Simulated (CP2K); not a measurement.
# CH4B2F2O (SMILES OBC(F)BF) at AM1

Aim: the vertical ionisation energy of CH4B2F2O at AM1, from 2 runs. 

The results are computed with CP2K 2026.2.

2 further runs of the same task are left out: 1 that didn't finish, 1 set aside as unsound or not needed.

## (1) Starting point

CH4B2F2O: 10 atoms, total charge 0, spin state singlet. SMILES: `OBC(F)BF`. Geometry: relaxed at GFN2-xTB. This is one conformer, not always the lowest.

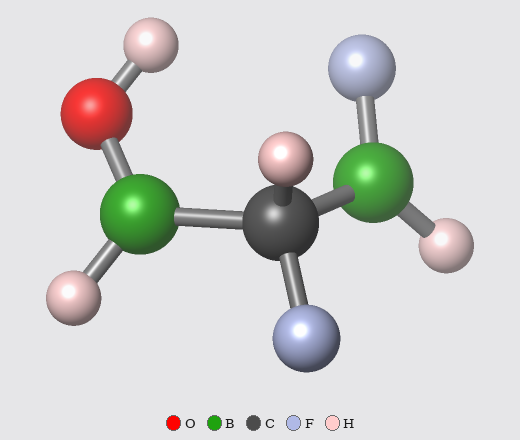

Viewed from a chosen angle; oxygen red, boron green, carbon dark grey, fluorine light blue, hydrogen pink.

## (2) The energy at AM1

molecule.xyz reads:

```xyz
10

O     -0.038110    -0.684170     1.806450
B     -0.402080    -1.023620     0.586060
C      0.181680    -0.262400    -0.722950
F     -0.366050    -0.773790    -1.900500
B      0.008680     1.290280    -0.580930
F      0.635500     1.856020     0.439580
H      0.557500     0.060760     1.923180
H     -1.158490    -1.906720     0.465630
H      1.248610    -0.528080    -0.767490
H     -0.667250     1.971720    -1.249040
```

mol.inp reads:

```
&force_eval
  method Quickstep
  &dft
    ! Quickstep
    &qs
      method AM1
      eps_default 1.0E-10
      &se
        &coulomb
          cutoff [angstrom] 50
          rc_range [angstrom] 0
        &end coulomb
        &exchange
          cutoff [angstrom] 50
          rc_range [angstrom] 0
        &end exchange
      &end se
    &end qs
    &poisson
      periodic NONE
      poisson_solver ANALYTIC
    &end poisson
    ! self-consistent field
    &scf
      scf_guess ATOMIC
      eps_scf 1.0E-07
      max_scf 50
      &ot
        minimizer CG
        preconditioner FULL_ALL
      &end ot
      &outer_scf
        eps_scf 1.0E-07
        max_scf 10
      &end outer_scf
    &end scf
    &print
      &moments
        periodic F
        reference COM
        max_moment 1
      &end moments
      &mo_cubes
        nlumo 5
        nhomo -1
        write_cube F
      &end mo_cubes
      &hirshfeld OFF
      &end hirshfeld
    &end print
  &end dft
  &subsys
    ! box in angstrom
    &cell
      abc 10.4 11.9 11.8
      periodic NONE
    &end cell
    &topology
      coord_file_name molecule.xyz
      coord_file_format XYZ
      &center_coordinates
      &end center_coordinates
    &end topology
  &end subsys
&end force_eval
&global
  project mol
  run_type ENERGY
  print_level MEDIUM
&end global
```

On the command line:

```
OMP_NUM_THREADS=1 cp2k.psmp mol.inp > mol.out
```

What it wrote:

```text
CP2K| version string:                                       CP2K version 2026.2
[...]
 GLOBAL| Method name                                                        CP2K
[...]
 GLOBAL| Run type                                                         ENERGY
[...]
                             - Atoms:                                         10
[...]
                             - Spherical basis functions:                     28
[...]
 Number of electrons:                                                         34
[...]
     1 OT CG       0.15E+00    0.0     0.34761192       -51.3212552702 -5.13E+01
[...]
     8 OT CG       0.38E+00    0.0     0.00000003       -59.3893424816 -1.52E-12
  *** SCF run converged in     8 steps ***
  Core-core repulsion energy [eV]:                           2723.16678754325858
  Core Hamiltonian energy [eV]:                             -2655.06895697270693
  Two-electron integral energy [eV]:                        -3368.32805164936872
  Electronic energy [eV]:                                   -4339.23298279739174
  Total energy [eV]:                                        -1616.06619525413294
  Atomic reference energy [eV]:                              1606.95466987287068
  Heat of formation [kcal/mol]:                              -210.11678352367500
[...]
 SE_DIPOLE| Moment [Debye]         -1.09419665      -1.01260879      -0.75068145
 SE_DIPOLE| Derivative [a.u.]       0.00000000       0.00000000       0.00000000
 *** WARNING in qs_scf_post_se.F:140 :: Printing of MO cube files not ***
 *** implemented for Semi-Empirical method.                           ***
 ENERGY| Total FORCE_EVAL ( QS ) energy [hartree]            -59.389342481556994
[...]
```

Run time: 1.2 s. Hardware: 1 thread of Arm Neoverse N1, shared host; peak memory 0.14 GiB.

## (3) The doublet cation, same level

molecule.xyz is that of step 2.

molecule.inp reads:

```
&GLOBAL
  PROJECT molecule
  RUN_TYPE ENERGY
  PRINT_LEVEL MEDIUM
&END GLOBAL

&FORCE_EVAL
  METHOD QS
  &DFT
    CHARGE 1
    MULTIPLICITY 2
    UKS T
    &QS
      METHOD AM1
      EPS_DEFAULT 1.0E-10
      &SE
        &COULOMB
          CUTOFF [angstrom] 50
          RC_RANGE [angstrom] 0
        &END COULOMB
        &EXCHANGE
          CUTOFF [angstrom] 50
          RC_RANGE [angstrom] 0
        &END EXCHANGE
      &END SE
    &END QS
    &POISSON
      PERIODIC NONE
      POISSON_SOLVER ANALYTIC
    &END POISSON
    &SCF
      SCF_GUESS ATOMIC
      EPS_SCF 1.0E-07
      MAX_SCF 40
      &OT ON
        MINIMIZER DIIS
        PRECONDITIONER FULL_SINGLE_INVERSE
      &END OT
      &OUTER_SCF
        EPS_SCF 1.0E-07
        MAX_SCF 8
      &END OUTER_SCF
    &END SCF
    &PRINT
      &MOMENTS
        PERIODIC F
        REFERENCE COM
        MAX_MOMENT 1
      &END MOMENTS
      &MO_CUBES
        NLUMO 5
        NHOMO -1
        WRITE_CUBE F
      &END MO_CUBES
      &HIRSHFELD OFF
      &END HIRSHFELD
    &END PRINT
  &END DFT
  &SUBSYS
    &CELL
      ABC [angstrom] 10.4 11.9 11.8
      PERIODIC NONE
    &END CELL
    &TOPOLOGY
      COORD_FILE_NAME molecule.xyz
      COORD_FILE_FORMAT XYZ
      &CENTER_COORDINATES
      &END CENTER_COORDINATES
    &END TOPOLOGY
  &END SUBSYS
&END FORCE_EVAL
```

On the command line:

```
OMP_NUM_THREADS=1 cp2k.psmp -i molecule.inp > molecule.out 2>&1
```

What it wrote:

```text
CP2K| version string:                                       CP2K version 2026.2
[...]
 GLOBAL| Method name                                                        CP2K
[...]
 GLOBAL| Run type                                                         ENERGY
[...]
                             - Atoms:                                         10
[...]
                             - Spherical basis functions:                     28
[...]
 Number of electrons:                                                         17
[...]
     1 OT DIIS     0.80E-01    0.0     0.19046009       -50.9742013359 -5.10E+01
[...]
    16 OT DIIS     0.80E-01    0.0     0.00000007       -59.0139229553 -7.72E-12
  *** SCF run converged in    16 steps ***
  Core-core repulsion energy [eV]:                           2723.16678754325858
  Core Hamiltonian energy [eV]:                             -2613.60248392064523
  Two-electron integral energy [eV]:                        -3430.82962808174625
  Electronic energy [eV]:                                   -4329.01729796151812
  Total energy [eV]:                                        -1605.85051041826023
  Atomic reference energy [eV]:                              1606.95466987287068
  Heat of formation [kcal/mol]:                                25.46252393448020
[...]
 SE_DIPOLE| Moment [Debye]         -0.16421042       0.22297885       0.18352237
 SE_DIPOLE| Derivative [a.u.]       0.00000000       0.00000000       0.00000000
 *** WARNING in qs_scf_post_se.F:140 :: Printing of MO cube files not ***
 *** implemented for Semi-Empirical method.                           ***
 ENERGY| Total FORCE_EVAL ( QS ) energy [hartree]            -59.013922955312964
[...]
```

It took 2.3 s on 1 thread of Arm Neoverse N1, shared host; peak memory 0.14 GiB.

## (4) Outcome

At AM1:

| quantity | value |
| --- | --- |
| singlet CH4B2F2O: total energy | -59.38934 Eh |
| singlet CH4B2F2O: dipole moment | 1.67 D |
| singlet CH4B2F2O: heat of formation | -210.1 kcal/mol |
| doublet cation: total energy | -59.01392 Eh |
| doublet cation: heat of formation | 25.5 kcal/mol |
| vertical ionisation energy (to the doublet cation) | 10.216 eV |

Removing an electron at fixed nuclei costs 10.22 eV (986 kJ/mol).
